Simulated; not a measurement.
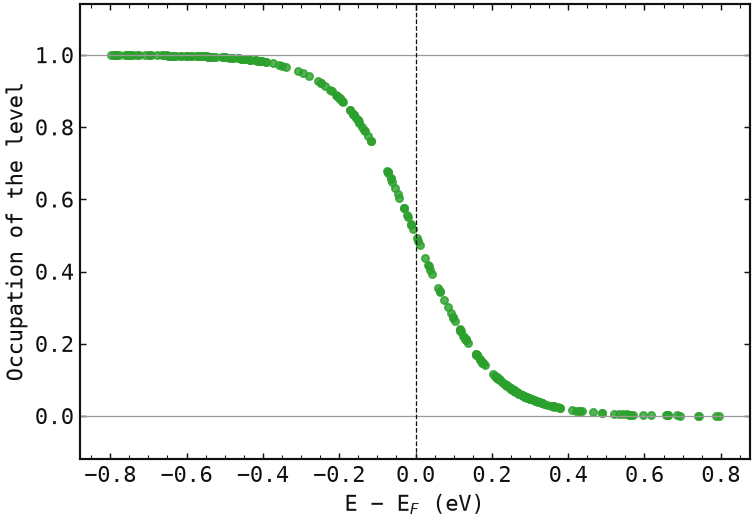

Occupations of the one-electron levels of the k mesh against their energy, from a run on ErSi₂Ni₂, space group I4/mmm (No. 139), 5 atoms in the cell, with the program.

> Name the smearing function and its width.

Fermi-Dirac smearing with a width of 0.1 eV. The occupations stay between 0 and 1 and have long exponential tails; the slope at the Fermi level is 1/(4 × width).

Timing: the run behind this (5 atoms in its input) took 2.5 min (wall time) on one thread of Intel Xeon 6975P-C (Granite Rapids), with a peak memory of 1.3 GiB. The host was shared, and the program was a development build.
